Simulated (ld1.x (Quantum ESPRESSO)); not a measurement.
# Pseudopotential generation for As: ultrasoft, PBE, part 2 of 2

Do these settings give a usable potential? It is generated, then checked for transferability, scattering, ghosts and hardness.

ld1.x (Quantum ESPRESSO) 7.5; PBE, scalar-relativistic. Earlier steps stand in the parts before.

## 3. Transferability test

Input file As.test.in:

```
 &input
   title='As', zed=33., rel=1, dft='PBE', iswitch=2,
   config='[Ar] 3d10 4s2 4p3'
 /
 &test
   file_pseudo='As.UPF', nconf=8,
   configts(1)='3s2 3p6 3d10 4s2 4p3',
   configts(2)='3s2 3p6 3d10 4s2 4p2',
   configts(3)='3s2 3p6 3d10 4s2 4p1',
   configts(4)='3s2 3p6 3d10 4s2 4p0',
   configts(5)='3s2 3p6 3d10 4s0 4p5',
   configts(6)='3s2 3p6 3d10 4s1 4p3',
   configts(7)='3s2 3p6 3d10 4s2 4p2.5',
   configts(8)='3s2 3p6 3d9 4s2 4p4'
 /
```

Launch:

```bash
ld1.x < As.test.in > As.test.out
```

As.test.out, the pseudopotential blocks:

```text
     ---------------------- Testing the pseudopotential ----------------------

     As
     scalar relativistic calculation

     atomic number is 33.00   valence charge is 23.00
     dft =PBE   lsd =0 sic =0 latt =0  beta=0.20 tr2=1.0E-14
     mesh =1209 r(mesh) =  99.83237 xmin = -7.00 dx = 0.01250

     n l     nl             e AE (Ry)        e PS (Ry)    De AE-PS (Ry)
     1 0     3S   1( 2.00)      -13.98721      -13.98686       -0.00035
     2 1     3P   1( 6.00)       -9.82512       -9.82481       -0.00032
     3 2     3D   1(10.00)       -2.98741       -2.98718       -0.00023
     2 0     4S   1( 2.00)       -1.06528       -1.06523       -0.00005
     3 1     4P   1( 3.00)       -0.38182       -0.38177       -0.00005

     eps = 7.4E-15  iter =  7

     Etot =   -4521.616832 Ry,   -2260.808416 Ha,  -61519.731037 eV
     Etotps =  -673.596058 Ry,    -336.798029 Ha,   -9164.741257 eV

     Ekin =     327.079578 Ry,     163.539789 Ha,    4450.144361 eV
     Encl =   -1659.692300 Ry,    -829.846150 Ha,  -22581.264117 eV
     Ehrt =     566.890333 Ry,     283.445166 Ha,    7712.935899 eV
     Ecxc =     -58.059709 Ry,     -29.029855 Ha,    -789.942589 eV
     (Ecc =      -1.985113 Ry,      -0.992556 Ha,     -27.008838 eV)
     Epseu=     150.186041 Ry,      75.093021 Ha,    2043.385189 eV

     ---------------------- End of pseudopotential test ----------------------

     ---------------------- Testing the pseudopotential ----------------------

     As
     scalar relativistic calculation

     atomic number is 33.00   valence charge is 23.00
     dft =PBE   lsd =0 sic =0 latt =0  beta=0.20 tr2=1.0E-14
     mesh =1209 r(mesh) =  99.83237 xmin = -7.00 dx = 0.01250

     n l     nl             e AE (Ry)        e PS (Ry)    De AE-PS (Ry)
     1 0     3S   1( 2.00)      -14.70548      -14.70527       -0.00021
     2 1     3P   1( 6.00)      -10.54334      -10.54201       -0.00133
     3 2     3D   1(10.00)       -3.70427       -3.70177       -0.00250
     2 0     4S   1( 2.00)       -1.71657       -1.71618       -0.00039
     3 1     4P   1( 2.00)       -0.98044       -0.98063        0.00019

     eps = 7.3E-16  iter = 11

     Etot =   -4520.944389 Ry,   -2260.472195 Ha,  -61510.581986 eV
     Etotps =  -672.923477 Ry,    -336.461738 Ha,   -9155.590318 eV
     dEtot_ae =       0.672443 Ry
     dEtot_ps =       0.672582 Ry,   Delta E=      -0.000139 Ry

     Ekin =     325.749548 Ry,     162.874774 Ha,    4432.048390 eV
     Encl =   -1643.454582 Ry,    -821.727291 Ha,  -22360.338704 eV
     Ehrt =     551.054047 Ry,     275.527023 Ha,    7497.472255 eV
     Ecxc =     -57.551534 Ry,     -28.775767 Ha,    -783.028510 eV
     (Ecc =      -1.985113 Ry,      -0.992556 Ha,     -27.008838 eV)
     Epseu=     151.279044 Ry,      75.639522 Ha,    2058.256252 eV

     ---------------------- End of pseudopotential test ----------------------

     ---------------------- Testing the pseudopotential ----------------------

     As
     scalar relativistic calculation

     atomic number is 33.00   valence charge is 23.00
     dft =PBE   lsd =0 sic =0 latt =0  beta=0.20 tr2=1.0E-14
     mesh =1209 r(mesh) =  99.83237 xmin = -7.00 dx = 0.01250

     n l     nl             e AE (Ry)        e PS (Ry)    De AE-PS (Ry)
     1 0     3S   1( 2.00)      -15.55695      -15.55776        0.00081
     2 1     3P   1( 6.00)      -11.39456      -11.39202       -0.00254
     3 2     3D   1(10.00)       -4.55237       -4.54625       -0.00613  !
     2 0     4S   1( 2.00)       -2.45831       -2.45768       -0.00063
     3 1     4P   1( 1.00)       -1.66610       -1.66738        0.00128

     eps = 8.1E-15  iter = 13

     Etot =   -4519.627442 Ry,   -2259.813721 Ha,  -61492.664003 eV
     Etotps =  -671.605693 Ry,    -335.802847 Ha,   -9137.660964 eV
     dEtot_ae =       1.989390 Ry
     dEtot_ps =       1.990365 Ry,   Delta E=      -0.000975 Ry

     Ekin =     322.955486 Ry,     161.477743 Ha,    4394.033242 eV
     Encl =   -1624.387726 Ry,    -812.193863 Ha,  -22100.920914 eV
     Ehrt =     533.108954 Ry,     266.554477 Ha,    7253.316826 eV
     Ecxc =     -56.962510 Ry,     -28.481255 Ha,    -775.014433 eV
     (Ecc =      -1.985113 Ry,      -0.992556 Ha,     -27.008838 eV)
     Epseu=     153.680103 Ry,      76.840051 Ha,    2090.924316 eV

     ---------------------- End of pseudopotential test ----------------------

     ---------------------- Testing the pseudopotential ----------------------

     As
     scalar relativistic calculation

     atomic number is 33.00   valence charge is 23.00
     dft =PBE   lsd =0 sic =0 latt =0  beta=0.20 tr2=1.0E-14
     mesh =1209 r(mesh) =  99.83237 xmin = -7.00 dx = 0.01250

     n l     nl             e AE (Ry)        e PS (Ry)    De AE-PS (Ry)
     1 0     3S   1( 2.00)      -16.51665      -16.52046        0.00380
     2 1     3P   1( 6.00)      -12.35369      -12.35052       -0.00317
     3 2     3D   1(10.00)       -5.50623       -5.49550       -0.01073  !
     2 0     4S   1( 2.00)       -3.26556       -3.26530       -0.00026
     3 1     4P   1( 0.00)       -2.41608       -2.42036        0.00428

     eps = 5.8E-15  iter = 13

     Etot =   -4517.591313 Ry,   -2258.795657 Ha,  -61464.961066 eV
     Etotps =  -669.566684 Ry,    -334.783342 Ha,   -9109.918834 eV
     dEtot_ae =       4.025519 Ry
     dEtot_ps =       4.029374 Ry,   Delta E=      -0.003855 Ry

     Ekin =     318.292197 Ry,     159.146098 Ha,    4330.585952 eV
     Encl =   -1603.110852 Ry,    -801.555426 Ha,  -21811.434291 eV
     Ehrt =     513.750423 Ry,     256.875212 Ha,    6989.930601 eV
     Ecxc =     -56.334041 Ry,     -28.167021 Ha,    -766.463679 eV
     (Ecc =      -1.985113 Ry,      -0.992556 Ha,     -27.008838 eV)
     Epseu=     157.835589 Ry,      78.917794 Ha,    2147.462584 eV

     ---------------------- End of pseudopotential test ----------------------

     ---------------------- Testing the pseudopotential ----------------------

     As
     scalar relativistic calculation

     atomic number is 33.00   valence charge is 23.00
     dft =PBE   lsd =0 sic =0 latt =0  beta=0.20 tr2=1.0E-14
     mesh =1209 r(mesh) =  99.83237 xmin = -7.00 dx = 0.01250

     n l     nl             e AE (Ry)        e PS (Ry)    De AE-PS (Ry)
     1 0     3S   1( 2.00)      -14.23089      -14.23185        0.00095
     2 1     3P   1( 6.00)      -10.06773      -10.07451        0.00678  !
     3 2     3D   1(10.00)       -3.22368       -3.23836        0.01468  !
     2 0     4S   1( 0.00)       -1.18898       -1.19193        0.00295
     3 1     4P   1( 5.00)       -0.47285       -0.47254       -0.00031

     eps = 4.5E-15  iter = 13

     Etot =   -4520.216237 Ry,   -2260.108119 Ha,  -61500.674977 eV
     Etotps =  -672.192439 Ry,    -336.096220 Ha,   -9145.644048 eV
     dEtot_ae =       1.400595 Ry
     dEtot_ps =       1.403619 Ry,   Delta E=      -0.003024 Ry

     Ekin =     328.089253 Ry,     164.044627 Ha,    4463.881695 eV
     Encl =   -1652.474702 Ry,    -826.237351 Ha,  -22483.063683 eV
     Ehrt =     561.837458 Ry,     280.918729 Ha,    7644.188043 eV
     Ecxc =     -57.847924 Ry,     -28.923962 Ha,    -787.061107 eV
     (Ecc =      -1.985113 Ry,      -0.992556 Ha,     -27.008838 eV)
     Epseu=     148.203475 Ry,      74.101738 Ha,    2016.411005 eV

     ---------------------- End of pseudopotential test ----------------------

     ---------------------- Testing the pseudopotential ----------------------

     As
     scalar relativistic calculation

     atomic number is 33.00   valence charge is 23.00
     dft =PBE   lsd =0 sic =0 latt =0  beta=0.20 tr2=1.0E-14
     mesh =1209 r(mesh) =  99.83237 xmin = -7.00 dx = 0.01250

     n l     nl             e AE (Ry)        e PS (Ry)    De AE-PS (Ry)
     1 0     3S   1( 2.00)      -14.83143      -14.83062       -0.00081
     2 1     3P   1( 6.00)      -10.66872      -10.66992        0.00120
     3 2     3D   1(10.00)       -3.82638       -3.83055        0.00418
     2 0     4S   1( 1.00)       -1.78309       -1.78368        0.00059
     3 1     4P   1( 3.00)       -1.03360       -1.03308       -0.00053

     eps = 7.9E-15  iter = 13

     Etot =   -4520.201533 Ry,   -2260.100767 Ha,  -61500.474919 eV
     Etotps =  -672.180365 Ry,    -336.090182 Ha,   -9145.479769 eV
     dEtot_ae =       1.415299 Ry
     dEtot_ps =       1.415693 Ry,   Delta E=      -0.000395 Ry

     Ekin =     326.398033 Ry,     163.199017 Ha,    4440.871474 eV
     Encl =   -1639.728836 Ry,    -819.864418 Ha,  -22309.647341 eV
     Ehrt =     548.480524 Ry,     274.240262 Ha,    7462.457695 eV
     Ecxc =     -57.431644 Ry,     -28.715822 Ha,    -781.397330 eV
     (Ecc =      -1.985113 Ry,      -0.992556 Ha,     -27.008838 eV)
     Epseu=     150.101558 Ry,      75.050779 Ha,    2042.235733 eV

     ---------------------- End of pseudopotential test ----------------------

     ---------------------- Testing the pseudopotential ----------------------

     As
     scalar relativistic calculation

     atomic number is 33.00   valence charge is 23.00
     dft =PBE   lsd =0 sic =0 latt =0  beta=0.20 tr2=1.0E-14
     mesh =1209 r(mesh) =  99.83237 xmin = -7.00 dx = 0.01250

     n l     nl             e AE (Ry)        e PS (Ry)    De AE-PS (Ry)
     1 0     3S   1( 2.00)      -14.32739      -14.32705       -0.00034
     2 1     3P   1( 6.00)      -10.16530      -10.16453       -0.00077
     3 2     3D   1(10.00)       -3.32709       -3.32592       -0.00118
     2 0     4S   1( 2.00)       -1.37738       -1.37717       -0.00021
     3 1     4P   1( 2.50)       -0.66826       -0.66827        0.00001

     eps = 3.1E-15  iter = 11

     Etot =   -4521.355539 Ry,   -2260.677769 Ha,  -61516.175960 eV
     Etotps =  -673.334728 Ry,    -336.667364 Ha,   -9161.185677 eV
     dEtot_ae =       0.261293 Ry
     dEtot_ps =       0.261330 Ry,   Delta E=      -0.000037 Ry

     Ekin =     326.575444 Ry,     163.287722 Ha,    4443.285274 eV
     Encl =   -1651.982284 Ry,    -825.991142 Ha,  -22476.364001 eV
     Ehrt =     559.298256 Ry,     279.649128 Ha,    7609.640440 eV
     Ecxc =     -57.818931 Ry,     -28.909466 Ha,    -786.666635 eV
     (Ecc =      -1.985113 Ry,      -0.992556 Ha,     -27.008838 eV)
     Epseu=     150.592787 Ry,      75.296393 Ha,    2048.919244 eV

     ---------------------- End of pseudopotential test ----------------------

     ---------------------- Testing the pseudopotential ----------------------

     As
     scalar relativistic calculation

     atomic number is 33.00   valence charge is 23.00
     dft =PBE   lsd =0 sic =0 latt =0  beta=0.20 tr2=1.0E-14
     mesh =1209 r(mesh) =  99.83237 xmin = -7.00 dx = 0.01250

     n l     nl             e AE (Ry)        e PS (Ry)    De AE-PS (Ry)
     1 0     3S   1( 2.00)      -14.82453      -14.82248       -0.00205
     2 1     3P   1( 6.00)      -10.64470      -10.65718        0.01247  !
     3 2     3D   1( 9.00)       -3.77219       -3.78913        0.01694  !
     2 0     4S   1( 2.00)       -1.23125       -1.23825        0.00700  !
     3 1     4P   1( 4.00)       -0.47511       -0.47308       -0.00203

     eps = 1.9E-15  iter = 21

     Etot =   -4518.669653 Ry,   -2259.334826 Ha,  -61479.632622 eV
     Etotps =  -670.640271 Ry,    -335.320135 Ha,   -9124.525719 eV
     dEtot_ae =       2.947179 Ry
     dEtot_ps =       2.955788 Ry,   Delta E=      -0.008608 Ry

     Ekin =     329.761939 Ry,     164.880970 Ha,    4486.639751 eV
     Encl =   -1634.026336 Ry,    -817.013168 Ha,  -22232.060879 eV
     Ehrt =     551.575509 Ry,     275.787755 Ha,    7504.567111 eV
     Ecxc =     -56.826782 Ry,     -28.413391 Ha,    -773.167754 eV
     (Ecc =      -1.985113 Ry,      -0.992556 Ha,     -27.008838 eV)
     Epseu=     138.875398 Ry,      69.437699 Ha,    1889.496052 eV

     ---------------------- End of pseudopotential test ----------------------
```

The tests as a table, with energies relative to 3s2 3p6 3d10 4s2 4p3.

```csv
valence configuration,charge,ΔE all-electron (eV),error AE − PS (meV)
3s2 3p6 3d10 4s2 4p2,+1,9.149,-1.9
3s2 3p6 3d10 4s2 4p1,+2,27.067,-13
3s2 3p6 3d10 4s2 4p0,+3,54.770,-52
3s2 3p6 3d10 4s0 4p5,0,19.056,-41
3s2 3p6 3d10 4s1 4p3,+1,19.256,-5.4
3s2 3p6 3d10 4s2 4p2.5,+0.5,3.555,-0.5
3s2 3p6 3d9 4s2 4p4,0,40.098,-117
```

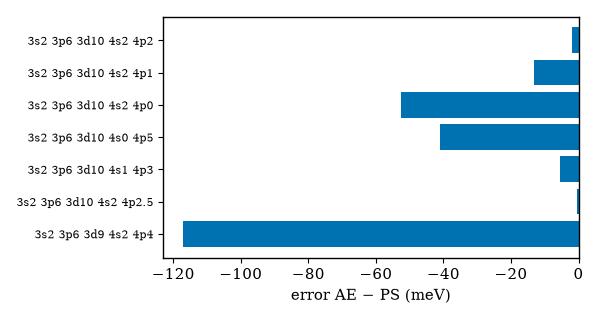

Error of the potential in each test configuration.

## 4. Scattering by logarithmic derivatives

Taken from the files of the generation run. The phase is arctan(r·u′/u) with u = r·R, unwrapped, with energies in Ry. A pole is an energy at which the radial function vanishes at the test radius. The pseudo phase is shifted by a multiple of π to meet the all-electron one at the reference energy. Levels narrower than the energy grid can be missing from the poles. Left out: s, p, where the overlap operator is not positive , so their phases aren't trusted. The last column is the largest difference on the grid between −1 and +1 Ry.

| channel | radius (bohr) | reference (Ry) | poles AE | poles PS | window around the reference with phases within 0.05 rad (Ry) | largest difference near zero (rad) |
| --- | --- | --- | --- | --- | --- | --- |
| d | 1.14 | -2.99 | -1.43 | -1.43 | the whole range | 0.001 |

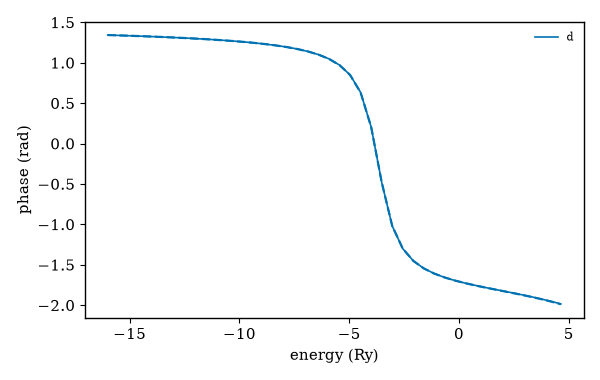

Phases by channel: all-electron solid, pseudo dashed.

## 5. Cutoff and ghost test in a Bessel basis

This step uses the generator's waves and projectors in a separate script. Basis: spherical Bessel functions vanishing at 20 bohr, q² up to the cutoff; potential fixed at the reference.

No cutoffs are read. The overlap operator is not positive in s, p (lowest eigenvalue -0.403), so the test is not defined there. The ghost test is not conclusive.

## 6. Outcome

This closing draws on all 2 parts.

```
                                                quantity                              value
                                                 cutoffs                     not determined
                                            bound ghosts                     not determined
                            largest test error (AE − PS)  -117 meV, for 3s2 3p6 3d9 4s2 4p4
largest phase difference near zero energy, channels read                          0.001 rad
         lowest eigenvalue of the overlap (Bessel basis)                         -0.403 (p)
               density cutoff estimated by the generator                            1661 Ry
```

What this shows: The overlap operator is not positive definite in s, p, so a plane-wave run would break down once the basis is large enough. The worst unpolarised test, 3s2 3p6 3d9 4s2 4p4, is off by 117 meV on 40.1 eV; by total energies transferability rates as fair for so large an energy. No cutoffs are read. Ghosts could not be judged. Near zero energy the phases of the channels with partial waves that could be evaluated agree within 0.001 rad. These are tests on the free atom; a crystal test is still owed.

The run behind this took 2.2 s of wall time on one thread of Arm Neoverse V2. The machine was shared with other jobs, which can slow a run.
